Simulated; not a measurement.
**Tl2PtS3: density, localisation and related maps**

Input file:

```
crystal:
  lattice:
    - [-1.8392923488, 2.7823291506, 6.4300754675]
    - [1.8392923488, -2.7823291506, 6.4300754675]
    - [1.8392923488, 2.7823291506, -6.4300754675]
  atoms:
    - { symbol: Tl, position: [0.6722179389, 0.6722179389, 0.0] }
    - { symbol: Tl, position: [0.3277820611, 0.3277820611, 0.0] }
    - { symbol: Pt, position: [0.0, 0.0, 0.0] }
    - { symbol: S, position: [0.5, 0.0, 0.5] }
    - { symbol: S, position: [0.1158821728, 0.6158821728, 0.5] }
    - { symbol: S, position: [0.8841178272, 0.3841178272, 0.5] }
kpoints:
  mp_grid: { grid: [10, 10, 10] }
  band_path:
    path:
      - [0.0, 0.0, 0.0]
      - [0.5, 0.5, -0.5]
      - [0.2704554669, 0.7295445331, -0.2704554669]
      - [-0.2704554669, 0.2704554669, 0.2704554669]
      - [0.2968085168, -0.2968085168, 0.2968085168]
      - [0.7031914832, 0.2968085168, -0.2968085168]
      - [0.0, 0.5, 0.0]
      - [0.25, 0.25, 0.25]
      - [0.5, 0.0, 0.0]
    npoints: 1
hamiltonian:
  xc: r2scan
  dispersion: rvv10
scf:
  occupations: { method: fermi_dirac, width: 0.03 }
  n_extra_bands: 5
output:
  forces: true
  stress: true
  eigenvalues: true
  write_density: true
  write_potential: true
  elf: true
  volumetric_format: npy
```

Command:

```sh
dft run input.yaml --threads 2 --pin off --max-ram 2211MiB --backend cpu --events-out ev --progress --plain --runs-dir out
```

Below, planes, directions and counts refer to the conventional cell (a = 3.68 Å, b = 5.56 Å, c = 12.86 Å, α = 90.00°, β = 90.00°, γ = 90.00°).

Space group Immm; a cell that goes back to a database of computed crystals (as listed there, or changed since), not necessarily the ambient phase; started from the Li2TiO3-71 prototype, which need not be the ambient phase.

Theory: DFT, r2SCAN+rVV10, plane waves, PAW.

Core electrons are frozen (PAW), and the valence fields are smoothed inside the atomic spheres.

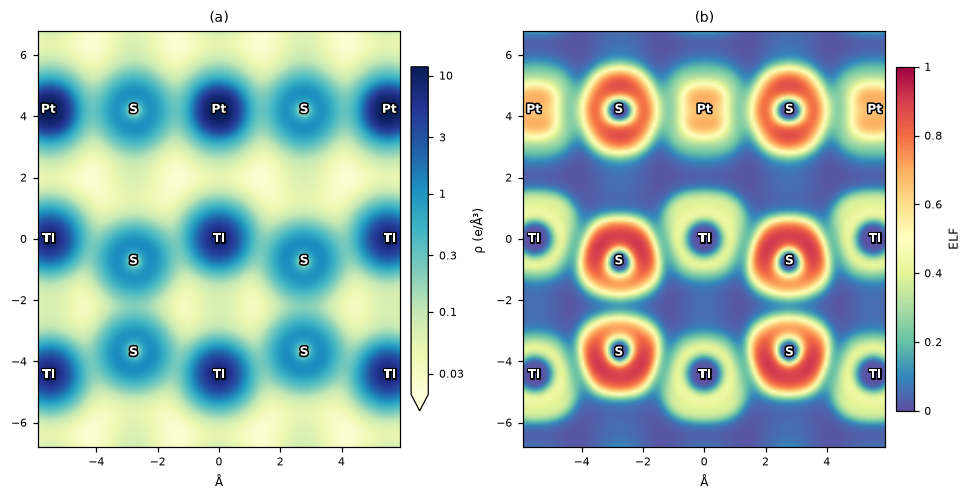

Figure 1. (a) valence electron density; (b) electron localisation function on the (100) plane of the conventional cell.

**Interpret the plot.**

Atoms in the plane: Tl, Pt and S. Tl–S (2.88 Å): ρ is about 0.25 e/Å³ halfway; the ELF peaks at about 0.90 in the valence shell of S, 0.8 Å from its nucleus, and drops to about 0.20 between the two atoms. Between the atoms the lowest density in this plane is 0.02 e/Å³. The features right at Pt lie inside the PAW spheres, where the map follows smoothed inner orbitals and isn't to be read closely.

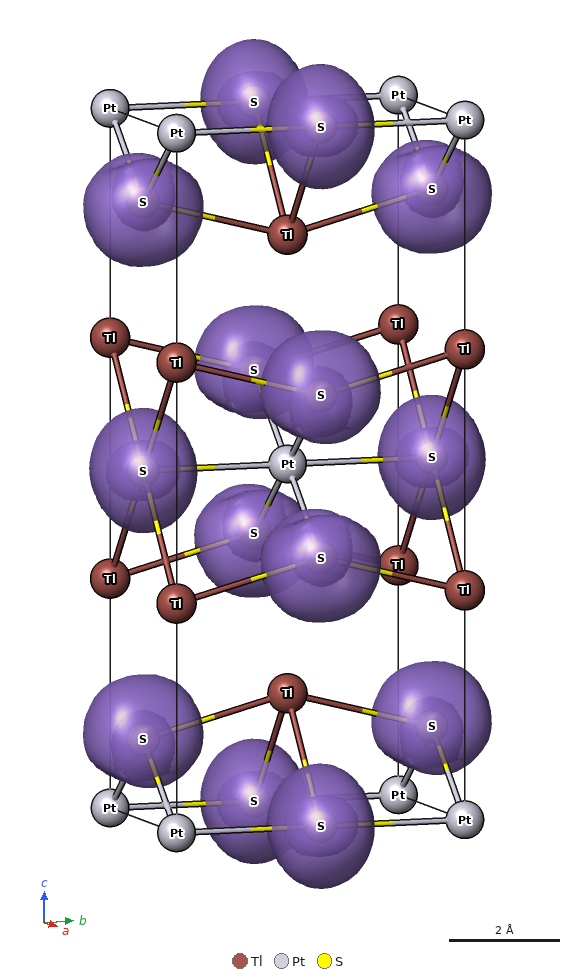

Figure 2. Isosurface of the ELF at 0.75 (purple), seen slightly off an axis. Only the valence region is drawn (cores and ρ < 0.01 e/Å³ removed). Sticks mark near contacts.

**What do the ELF domains correspond to?**

At this value the surface marks out six regions wrapped around S (the valence shell of each), counted in one cell of 12 atoms. Regions shared between cells count once. Along the contacts the grid gives the following. Pt–S (2.37 Å): the ELF peaks at about 0.85 in the valence shell of S, 0.8 Å from its nucleus, and is about 0.45 at the midpoint.

Time and hardware: the r2SCAN+rVV10 single point behind this (6 atoms in its input) took 63 s of wall time on 2 threads of Arm Neoverse V2, with a peak memory of 1.3 GiB. The host was shared with other jobs. The program was a development build.
